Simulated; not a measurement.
# A free layer of PtSe2, part 4 of 4

This session takes PtSe2 and sets out to relax the free sheet, then repeat the electronic structure at other levels of theory.

unnamed code; DFT PBE+D3(BJ), scalar-relativistic, plane waves, PAW.

**8. The same atoms with HSE06+D3(BJ)**

The input, input.yaml:

```yaml
crystal:
  lattice:
    - [3.7061056796, 0.0, 0.0]
    - [-1.8530528398, 3.2095816676, 0.0]
    - [0.0, 0.0, 32.0]
  atoms:
    - { symbol: Pt, position: [0.0, 0.0, 0.5] }
    - { symbol: Se, position: [0.3333333333, 0.6666666667, 0.5414082159] }
    - { symbol: Se, position: [0.6666666667, 0.3333333333, 0.4585917841] }
  periodic: [true, true, false]
basis:
  ecutwfc: 420
kpoints:
  mp_grid: { grid: [6, 6, 1] }
  band_path:
    path:
      - [0, 0, 0]
      - [0.5, 0, 0]
      - [0.3333333333333, 0.3333333333333, 0]
      - [0, 0, 0]
    npoints: 3
hamiltonian:
  xc: hse06
  dispersion: d3bj
scf:
  occupations: { method: gaussian, width: 0.02 }
output:
  forces: true
  stress: true
  eigenvalues: true
  populations: true
  write_density: true
  write_potential: true
  elf: true
  volumetric_format: npy
```

On the command line:

```sh
$ dft run input.yaml --threads 2 --pin off --max-ram 5120MiB --backend cpu --events-out ev --progress --plain --runs-dir out
```

Log:

```text
Warning: output.stress: scf.convergence.dr2_threshold = 1e-7 eV (the SCF's general default) is looser than the 3e-10 eV advised for a printed stress (1e-10 eV for each atom of the cell: 3). What an SCF threshold leaves in a stress goes as its square root, and in the free energy as the threshold itself, and one threshold admits the most on a small cell: of the crystals measured, under no hybrid functional and no lock of the moments, on runs that ended without the residual-converged pass, on stresses that held no estimate of that error, the worst erred by over 100 MPa in a component at 1e-7 eV an atom and by under 5 at 1e-10. Set scf.convergence.dr2_threshold to 3e-10 eV or tighter. The threshold is an SCF's pass mark: one that does not reach it within its budget of iterations ends unconverged, or closes short of it on a stop that the run arms, and scf.convergence.dr2_threshold's page says what that costs each kind of run
Warning: output.stress: scf.exx.energy_threshold = 1e-6 eV is looser than the 3e-8 eV advised for a stress under a hybrid functional (1e-8 eV for each atom of the cell: 3). Every SCF of the exchange loop can meet its threshold on dr2 while the loop round them stops early: no threshold on dr2 bounds what that leaves in the stress. Set scf.exx.energy_threshold to 3e-8 eV or tighter. The threshold is the loop's pass mark: a loop that does not reach it within its budget of cycles ends unconverged, and scf.exx.energy_threshold's page has the law
Warning: RAYON_NUM_THREADS=2 ignored (pool sized by the plan → 2); use --threads N
Engine: dft, aarch64-unknown-linux-gnu
Pseudopotentials: kind: paw
Pseudopotential: Pt, paw, valence charge 18, recommended cutoff 420 eV (normal), Pt.paw
Pseudopotential: Se, paw, valence charge 16, recommended cutoff 420 eV (normal), Se.paw
Functional definition: HSE06
  parameter a = 0.25
  parameter omega = 0.11/bohr
  exchange = pbe_x - a*pbe_x_sr(omega) + a*exact_x_sr(omega)
  correlation = pbe_c
Crystal: 3 atoms, lattice volume = 380.642 Å³
Basis set: ecut = 420 eV, 7463 PW (Γ), exchange–correlation on 50×50×432 points (8 copies of the dense FFT grid, shifted against one another)
Bands: 30, of which v1, the nominal top of the filled ones, is band 25 counted from 1 (24 counted from 0)
Symmetry: 12 space group operations
Space group: P-3m1 (ITA 164), of the structure as read, at distance tolerance 7.2e-5 Å
k-points: 7 of 36
Non-local potential: Pt, projectors of the file, l = 0: 3, l = 1: 2, l = 2: 2, l = 3: 1
Non-local potential: Se, projectors of the file, l = 0: 2, l = 1: 2, l = 2: 3, l = 3: 1
PAW form: soft (Blöchl's): semilocal exchange-correlation on the pseudo side does not see the compensation charge
PAW frozen core: Pt, regenerated for the run's functional, and the local potential with it (the file was generated under x = pbe(κ = 0.804, μ = 0.2195149727645171), c = pbe(β = 0.06672455060314922))
PAW frozen core: Se, regenerated for the run's functional, and the local potential with it (the file was generated under x = pbe(κ = 0.804, μ = 0.2195149727645171), c = pbe(β = 0.06672455060314922))
PAW one-centre angular grid: Pt, 590 points (default); XC on 64 Gauss nodes
PAW one-centre angular grid: Se, 590 points (default); XC on 64 Gauss nodes
Initial density: superposition of atomic densities (neutral atoms: chi_scale 0, normalization atom), corrected by the library's trained network
Initial wavefunctions: pseudopotential atomic-orbital guess
Functional: x = pbe(κ = 0.804, μ = 0.2195149727645171), c = pbe(β = 0.06672455060314922), warm-up for x = pbe(κ = 0.804, μ = 0.2195149727645171) + 0.25 (exact − pbe) at short range (hse, ω = 0.20786987370883472 Å⁻¹), c = pbe(β = 0.06672455060314922); HSE06 as pw.x's `hse` composes it (authors' and Libxc's form: `xc: wpbeh`)
SCF iter   1: F=—  HF=-23463.395575 eV  |F-HF|=—  |Δ(HF+E_count)|=         —  Δρ=2.38e-3  dr2=2.73e-2  ethr=1.77e-3  ⟨swp⟩=18.3  Hψ=1050  notcnv=3
preconditioner: auto → none  [insulator: Δε(μ)=1.674 eV  Ē_g=9.345 eV  σ=0.020 eV  W_gap=1.00  n_scr=18 (ndim 8)  ℏωp=8.9 eV  f_vac=0.802  D(μ)=0.00/eV (n_scr^D=0)]
SCF iter   2: F=—  HF=-23463.402692 eV  |F-HF|=—  |Δ(HF+E_count)|=   7.12e-3  Δρ=2.67e-3  dr2=5.98e-2  ethr=5.46e-5  ⟨swp⟩=6.0  Hψ=643  notcnv=0  defer=13
iter 3 solved again at ethr=1.21e-6 eV; its pass at ethr=5.46e-5 eV (dr2=6.05e-4 eV) is discarded
SCF iter   3: F=—  HF=-23463.392233 eV  |F-HF|=—  |Δ(HF+E_count)|=   1.05e-2  Δρ=4.26e-4  dr2=6.11e-4  ethr=1.21e-6  ⟨swp⟩=4.3  Hψ=997  notcnv=0  defer=2
SCF iter   4: F=-23463.392387 eV  HF=-23463.392351 eV  |F-HF|=3.65e-5  |Δ(HF+E_count)|=   1.17e-4  Δρ=1.18e-4  dr2=2.43e-5  ethr=1.21e-6  ⟨swp⟩=3.9  Hψ=472  notcnv=0  defer=9
SCF 1 stopped early in 4 iterations: F = -23463.392387 eV  dr2 = 2.43e-5
Initial density: handed on by an earlier stage of this run
Initial wavefunctions: those handed on with the density
Functional: x = pbe(κ = 0.804, μ = 0.2195149727645171) + 0.25 (exact − pbe) at short range (hse, ω = 0.20786987370883472 Å⁻¹), c = pbe(β = 0.06672455060314922); HSE06 as pw.x's `hse` composes it (authors' and Libxc's form: `xc: wpbeh`)
Exchange kernel: α = 0.2500, screened, ω = 0.2079 Å⁻¹, Wigner–Seitz truncation, v(0) = 1046.4952 eV·Å³, q-mesh 6×6×1, nearest image of the exchange supercell L = 22.24 Å, pair-density grid 18×18×144, without the augmentation charges, whose exchange is taken in its separable form by FFT convolution over the k-point mesh (sized by the pseudopotential files, 24×24×216 at the most), smooth part of the exact exchange by density-matrix convolution
Frozen-core exchange: fock
SCF iter   1: F=—  HF=-23468.630828 eV  |F-HF|=—  |Δ(HF+E_count)|=         —  Δρ=2.76e-3  dr2=1.13e-2  ethr=4.86e-7  ⟨swp⟩=18.3  Hψ=1234  notcnv=5
preconditioner: auto → none  [insulator: Δε(μ)=2.128 eV  Ē_g=10.730 eV  σ=0.020 eV  W_gap=1.00  n_scr=18 (ndim 8)  ℏωp=8.9 eV  f_vac=0.802  D(μ)=0.00/eV (n_scr^D=0)]
SCF iter   2: F=—  HF=-23468.620808 eV  |F-HF|=—  |Δ(HF+E_count)|=   1.00e-2  Δρ=1.32e-3  dr2=2.52e-3  ethr=4.86e-7  ⟨swp⟩=4.1  Hψ=751  notcnv=0
SCF iter   3: F=—  HF=-23468.620337 eV  |F-HF|=—  |Δ(HF+E_count)|=   4.72e-4  Δρ=3.82e-4  dr2=1.51e-3  ethr=4.86e-7  ⟨swp⟩=3.9  Hψ=587  notcnv=0  defer=3
SCF iter   4: F=—  HF=-23468.634667 eV  |F-HF|=—  |Δ(HF+E_count)|=   1.43e-2  Δρ=5.33e-4  dr2=4.37e-4  ethr=3.06e-7  ⟨swp⟩=5.0  Hψ=797  notcnv=0  defer=1
SCF iter   5: F=—  HF=-23468.634542 eV  |F-HF|=—  |Δ(HF+E_count)|=   1.25e-4  Δρ=8.04e-5  dr2=6.53e-5  ethr=3.06e-7  ⟨swp⟩=3.1  Hψ=515  notcnv=0  defer=1
SCF iter   6: F=—  HF=-23468.634921 eV  |F-HF|=—  |Δ(HF+E_count)|=   3.79e-4  Δρ=1.02e-4  dr2=1.81e-5  ethr=1.91e-8  ⟨swp⟩=5.0  Hψ=673  notcnv=0  defer=2
SCF iter   7: F=-23468.634918 eV  HF=-23468.634917 eV  |F-HF|=6.51e-7  |Δ(HF+E_count)|=   4.36e-6  Δρ=6.19e-6  dr2=2.17e-6  ethr=1.91e-8  ⟨swp⟩=3.0  Hψ=436  notcnv=0
SCF 2 stopped early in 7 iterations: F = -23468.634918 eV  dr2 = 2.17e-6
  Residual-converged pass: ⟨swp⟩=5.0  Hψ=692  notcnv=0  max |occ|·‖R‖ = 6.6e-6 eV (tolerance 6.7e-6 eV)  dr2=2.19e-6  dr2_onsite=2.22e-8  max |Δocc| = 0.0e0
hybrid outer 1: dexx = +1.735e-2 eV, tail = 1.72e-4 eV
Exchange kernel: α = 0.2500, screened, ω = 0.2079 Å⁻¹, Wigner–Seitz truncation, v(0) = 1046.4952 eV·Å³, q-mesh 6×6×1, nearest image of the exchange supercell L = 22.24 Å, pair-density grid 18×18×144, without the augmentation charges, whose exchange is taken in its separable form by FFT convolution over the k-point mesh (sized by the pseudopotential files, 24×24×216 at the most), smooth part of the exact exchange by density-matrix convolution
Frozen-core exchange: fock
SCF iter   1: F=—  HF=-23468.635445 eV  |F-HF|=—  |Δ(HF+E_count)|=         —  Δρ=4.57e-5  dr2=2.06e-6  ethr=1.72e-6  ⟨swp⟩=5.1  Hψ=462  notcnv=0
preconditioner: auto → none  [insulator: Δε(μ)=2.192 eV  Ē_g=10.748 eV  σ=0.020 eV  W_gap=1.00  n_scr=18 (ndim 8)  ℏωp=8.9 eV  f_vac=0.803  D(μ)=0.00/eV (n_scr^D=0)]
SCF iter   2: F=—  HF=-23468.635450 eV  |F-HF|=—  |Δ(HF+E_count)|=   4.81e-6  Δρ=1.87e-5  dr2=4.67e-7  ethr=3.64e-9  ⟨swp⟩=4.4  Hψ=716  notcnv=0  defer=1
SCF iter   3: F=—  HF=-23468.635450 eV  |F-HF|=—  |Δ(HF+E_count)|=   1.21e-7  Δρ=6.33e-6  dr2=7.95e-8  ethr=7.11e-10  ⟨swp⟩=2.9  Hψ=411  notcnv=0  defer=5
SCF iter   4: F=—  HF=-23468.635450 eV  |F-HF|=—  |Δ(HF+E_count)|=   3.18e-7  Δρ=1.94e-6  dr2=9.52e-9  ethr=9.46e-11  ⟨swp⟩=5.1  Hψ=664  notcnv=0  defer=6
SCF iter   5: F=—  HF=-23468.635450 eV  |F-HF|=—  |Δ(HF+E_count)|=   2.88e-9  Δρ=3.07e-7  dr2=2.08e-9  ethr=1.64e-11  ⟨swp⟩=4.0  Hψ=573  notcnv=0  defer=6
SCF iter   6: F=-23468.635450 eV  HF=-23468.635450 eV  |F-HF|=1.53e-10  |Δ(HF+E_count)|=   7.40e-9  Δρ=4.69e-7  dr2=6.62e-10  ethr=2.23e-12  ⟨swp⟩=4.6  Hψ=542  notcnv=0  defer=4
SCF 3 converged in 6 iterations: F = -23468.635450 eV  dr2 = 6.62e-10
  Residual-converged pass: ⟨swp⟩=4.0  Hψ=522  notcnv=0  max |occ|·‖R‖ = 5.4e-7 eV (tolerance 5.4e-7 eV)  dr2=6.65e-10  dr2_onsite=3.18e-11  max |Δocc| = 0.0e0
hybrid outer 2: dexx = +3.081e-6 eV, tail = 9.38e-8 eV, Δε = 3.32e-3 eV (about 1.25e-4 eV left of the loop's levels), ΔF = 4.63e-3 eV/Å (tail 1.44e-3)
Exchange kernel: α = 0.2500, screened, ω = 0.2079 Å⁻¹, Wigner–Seitz truncation, v(0) = 1046.4952 eV·Å³, q-mesh 6×6×1, nearest image of the exchange supercell L = 22.24 Å, pair-density grid 18×18×144, without the augmentation charges, whose exchange is taken in its separable form by FFT convolution over the k-point mesh (sized by the pseudopotential files, 24×24×216 at the most), smooth part of the exact exchange by density-matrix convolution
Frozen-core exchange: fock
SCF iter   1: F=—  HF=-23468.635451 eV  |F-HF|=—  |Δ(HF+E_count)|=         —  Δρ=2.24e-6  dr2=6.33e-9  ethr=9.38e-10  ⟨swp⟩=10.1  Hψ=562  notcnv=0
preconditioner: auto → none  [insulator: Δε(μ)=2.193 eV  Ē_g=10.749 eV  σ=0.020 eV  W_gap=1.00  n_scr=18 (ndim 8)  ℏωp=8.9 eV  f_vac=0.803  D(μ)=0.00/eV (n_scr^D=0)]
SCF iter   2: F=-23468.635451 eV  HF=-23468.635451 eV  |F-HF|=1.86e-10  |Δ(HF+E_count)|=  2.07e-10  Δρ=4.83e-7  dr2=6.20e-10  ethr=1.18e-11  ⟨swp⟩=4.0  Hψ=543  notcnv=0
SCF 4 converged in 2 iterations: F = -23468.635451 eV  dr2 = 6.20e-10
  Residual-converged pass: ⟨swp⟩=3.9  Hψ=503  notcnv=0  max |occ|·‖R‖ = 1.3e-6 eV (tolerance 1.4e-6 eV)  dr2=6.22e-10  dr2_onsite=1.02e-10  max |Δocc| = 0.0e0
hybrid outer 3: dexx = +2.071e-9 eV, tail = 1.49e-9 eV, Δε = 1.49e-4 eV (about 2.80e-5 eV left of the loop's levels), ΔF = 4.63e-4 eV/Å (tail 3.99e-4)
NSCF: frozen V_eff on 10 k-points
WARN: The output density's exchange-correlation potential varies sharply where the density is thin. Do not read a vacuum level from v_tot or v_xc, or from such a field of the output density. On a cell that repeats whose density bears no net charge and no dipole along the vacuum's axis use v_es (v_loc + v_h of the components); under efield.dipole_correction with no amplitude use v_es + v_field, which holds any external_charges[].barrier, or the levels of the report's work_function block, which leave it out; under a non-zero efield.amplitude the vacuum is tilted and has no level; on a cell that repeats and bears such a dipole with no correction it is tilted too, and efield.dipole_correction with no amplitude gives each side of its ramp a level where efield: is served; in a cell that repeats whose density bears a net charge (total_charge, or a fill off its count) it is curved and has none; of a slab under crystal.periodic whose density bears no net charge use v_es, which has a level on each side, short of where the two are joined; of another it falls or rises all the way out and has none; of a slab beside external_charges read slab_vacuum_level instead, which it has where they leave it neutral. The grid or the basis barely resolves most such structure, and the values can differ between equally converged runs; as a rule a tighter scf.convergence.dr2_threshold does not remove it. Where the density itself ripples (under the LDA too) a higher basis.ecutwfc lessens it. The files hold the spikes' plane waves up to the density's cutoff. Files: v_tot_of_output_density and the like, and their columns of v_z.tsv (output.write_potential); v_xc_of_output_density and the like, and their columns of v_comp_z.tsv (output.write_potential_components). Measured: with its Gaussian average of σ = 0.25 Å subtracted twice, the exchange-correlation potential is over 0.1 eV at 6 of the grid points where the equally averaged density (valence and model cores) is under 1e-3 e/Å³, and 0.105 eV at the most among them, at an averaged density of 2.0e-9 e/Å³. See output.write_potential in the manual, Limitations
hybrid SCF converged: 3 outer / 15 inner (+4 warm-up), last move |dexx| = 2.07e-9 eV, tail = 1.49e-9 eV
Stability not checked: this state was not tested for a lower state beside it, because the functional holds exact exchange (a hybrid, or Hartree-Fock), whose exchange loop this test does not read (fock_operator; see scf.lower_state_search)
Free energy (F): -23468.635451 eV
Frozen-core exchange: fock
Harris-Foulkes:  -23468.635451 eV  (|F-HF|=1.86e-10)
Internal energy: -23468.635451 eV  (E = F + TS)
E sigma→0 (E₀):  -23468.635451 eV
Fermi energy:    -5.020209 eV
--- Per-component energies (eV) ---
  E_band       = -1990.137601
  E_kinetic    = 870.678144
  E_local      = -133411.260730  (includes V_loc(G=0)·N_el)
  E_nonlocal   = -990.810214
  E_hartree    = 66016.218520
  E_xc         = -375.092230
  E_vxc        = -395.817823  (∫ρ·V_xc dr)
  E_exx        = -200.128818  (= α·E_x^exact, valence–valence)
  E_paw        = -13172.794544  (= ΣΔE_a)
  E_vpaw       = 304.894972  (= ΣTr[D̂ρ^β])
  E_aug_tail   = -0.000984  (compensation charges beyond the density's cutoff)
  E_ewald      = 57799.764048
  E_disp       = -1.038891  (pairwise vdW)
  E_core_change = -4.169753  (= ΣΔE_core)
  E_smearing   = -0.000000  (= −TS)
  E_closure    = 0.000000  (closes the sum)
  Σ components = -23468.635451   (vs F -23468.635451, Δ=3.64e-12)
--- Forces (eV/Å), atoms counted from 1 ---
  atom   1  Pt    -0.00000000    -0.00000000     0.00000000
  atom   2  Se    -0.00000000     0.00000000    -0.44746102
  atom   3  Se     0.00000000    -0.00000000     0.44746102
  max |Σ_I F_I| component: 2.89e-19 eV/Å
--- 2D stress c σ (N/m, compression-positive) ---
       -2.766304      -0.000000      -0.000000
       -0.000000      -2.766304      -0.000000
       -0.000000      -0.000000      -0.000000
  P = ½ c Tr σ = -2.7663 N/m
--- Band table (eV; the first three rows and the last of 7) ---
  k-point 0: bands = ["-109.0330", "-61.9363", "-61.9363", "-61.8796", "-57.3787", "-57.3787", "-57.3765", "-57.3765", "-57.3388", "-57.3388", "-57.3353", "-57.3353", "-57.3217", "-57.3211", "-21.5497", "-19.5682", "-12.0861", "-11.8796", "-11.8796", "-9.8278", "-9.8278", "-7.9355", "-6.8188", "-6.1166", "-6.1166", "-2.5015", "-2.5015", "-0.8670", "-0.3182", "0.1960"]
  k-point 1: bands = ["-109.0330", "-61.9381", "-61.9366", "-61.8791", "-57.3784", "-57.3782", "-57.3770", "-57.3765", "-57.3384", "-57.3381", "-57.3362", "-57.3355", "-57.3215", "-57.3211", "-21.2231", "-19.5893", "-11.9591", "-11.7503", "-11.6754", "-10.2125", "-10.0045", "-8.6068", "-6.5870", "-6.4102", "-6.2798", "-3.9237", "-2.8153", "-0.1607", "0.0770", "0.8106"]
  k-point 2: bands = ["-109.0329", "-61.9418", "-61.9372", "-61.8780", "-57.3782", "-57.3779", "-57.3773", "-57.3766", "-57.3378", "-57.3376", "-57.3368", "-57.3359", "-57.3212", "-57.3210", "-20.4393", "-19.6427", "-12.2762", "-11.3970", "-11.2696", "-10.7879", "-9.9116", "-9.0299", "-7.8867", "-7.1982", "-6.9471", "-3.7315", "-2.8551", "-0.3037", "1.0997", "1.2317"]
  k-point 6: bands = ["-109.0329", "-61.9411", "-61.9411", "-61.8771", "-57.3783", "-57.3776", "-57.3776", "-57.3762", "-57.3390", "-57.3366", "-57.3366", "-57.3358", "-57.3209", "-57.3209", "-19.6897", "-19.6897", "-11.9720", "-11.7414", "-11.7414", "-10.1461", "-10.1461", "-9.5530", "-8.6749", "-7.5960", "-7.5960", "-3.7132", "-3.7132", "0.9122", "2.8290", "2.8290"]
  the weakly bound empty levels are not read free of the cell's end (exact_exchange)
--- Löwdin populations: 3 sites ---
  site symbol       q [e]
     0     Pt     17.3978
     1     Se     16.1938
     2     Se     16.1938
  spilling = 0.004293 (of n_electrons = 50.000000)
```

Run time: 6.3 min. Hardware: 2 threads of Arm Neoverse V2, shared host; peak memory 3.8 GiB.

This gives gap 2.06 eV; ionisation potential 6.12 eV; electron affinity 4.06 eV.

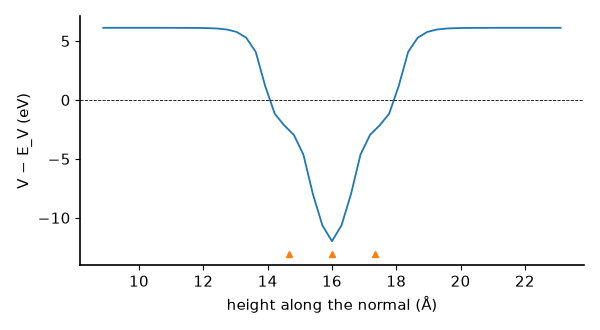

Plane-averaged electrostatic potential energy of an electron across the slab, counted from the valence-band top; triangles mark the atomic planes. The flat parts are the vacuum levels.

Site by site:

```csv
atom,Löwdin electrons
Pt1,17.40
Se2,16.19
Se3,16.19
```

The Löwdin counts miss 0.21 of the 50 electrons, which the atomic orbitals do not span, so they are no charges.

bands.tsv at the labelled points (eV, zero at the valence-band top; the bands nearest the gap):

```tsv
point	band 22	band 23	band 24	band 25	band 26	band 27	band 28	band 29
Γ	-1.82	-0.70	0.00	0.00	3.62	3.62	5.25	5.80
M	-3.03	-2.57	-2.02	-1.66	3.10	3.37	5.52	6.98
K	-3.44	-2.56	-1.48	-1.48	2.40	2.40	7.03	8.95
Γ	-1.82	-0.70	0.00	0.00	3.62	3.62	5.25	5.80
```

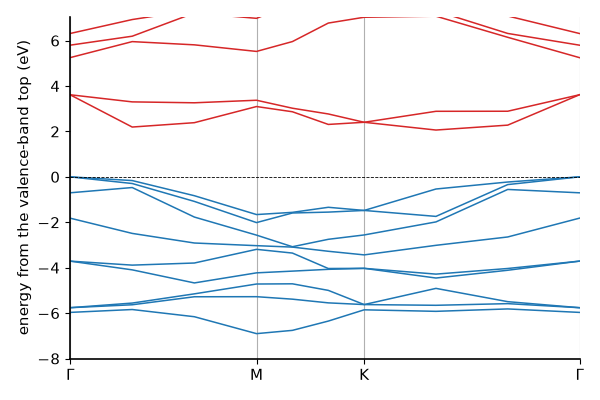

Bands along the path; filled bands blue, empty bands red. Deeper bands lie below the window drawn.

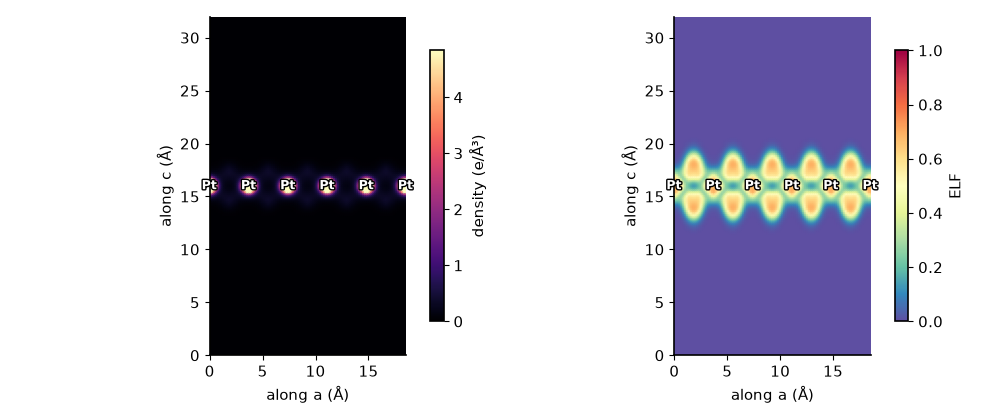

Density (left) and ELF (right) in a lattice plane of the grid's cell (edges 3.71 and 32.00 Å, at 0.000 of the third edge), which holds Pt. Only atoms in the plane are labelled; the density scale stops at 4.84 e/Å³. Both are smooth fields of the valence electrons: close to the nuclei they are not physical.

Maxima of ELF outside the ion cores: 0.90 beside Se, off the lines to its neighbours, 1.1 Å from Se; 0.81 on the Se–Pt line, 0.9 Å from Se.

**9. What came out**

This closing draws on all 4 parts.

```
                   quantity                                                                        value
        sheet: relaxed cell  a = 3.706 Å, b = 3.706 Å, c = 32.000 Å, α = 90.00°, β = 90.00°, γ = 120.00°
sheet: space group (0.01 Å)                                                              P-3m1 (No. 164)
          gap, HSE06+D3(BJ)                                                                      2.06 eV
```

These runs have no spin-orbit coupling; with Pt it would split and shift bands. The path finds a smaller gap than the mesh does.
